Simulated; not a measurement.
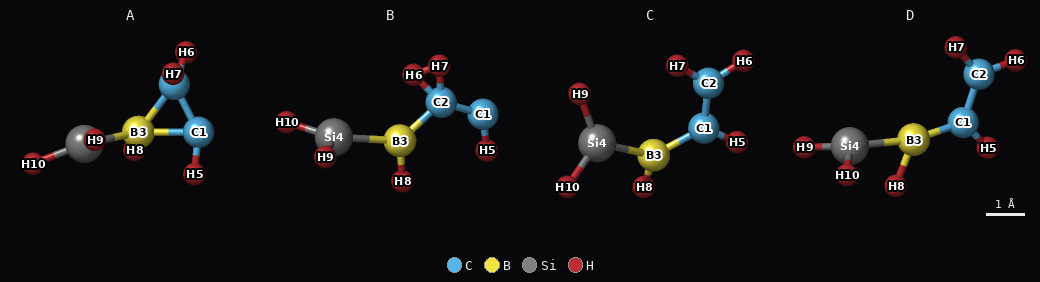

4 geometries from one relaxation of C$_{2}$H$_{6}$BSi (charge +1), in shuffled order. A ball-and-stick model, seen at a tilt.



These are results of RKS PBE-D4/def2-SVP, not measurements. Set-up: force threshold 0.03 eV/Å; at most 250 steps.

Order the frames from highest to lowest energy.

B, A, C, D. They are steps 0, 15, 32, 51, at +6.645 eV, +2.531 eV, +0.191 eV relative to the last. After 51 geometry steps the energy has fallen by 6.645 eV. Largest force component: 6.5 eV/Å at the start, 0.014 eV/Å at the end. The atom that moves furthest after the best rigid fit is H10 (2.62 Å). By element the largest moves are H 2.62 Å, C 1.14 Å, Si 0.26 Å, B 0.19 Å. Near-neighbour distances that change, for instance: H6–H7 0.776 → 1.879 Å, C2–B3 1.501 → 2.475 Å, C1–B3 2.450 → 1.491 Å, Si4–H8 2.609 → 1.895 Å. New bonds form, among them: C1–B3 (2.45 → 1.49 Å). Bonds break, among them: C2–B3 (1.50 → 2.48 Å). Bond angles that change, for instance: H6–C2–H7 42.4° → 116.6°, Si4–B3–H8 107.1° → 69.5°, C1–C2–H6 146.8° → 121.6°.

The run behind this (10 atoms in its input) needed 81 s of wall time on 2 threads of Arm Neoverse V1. The command was `dft run in.yaml --threads 2 --pin off --events-out ev --progress --plain --max-ram 4352MiB`. The host was shared, so the time is rough. The program was a development build.
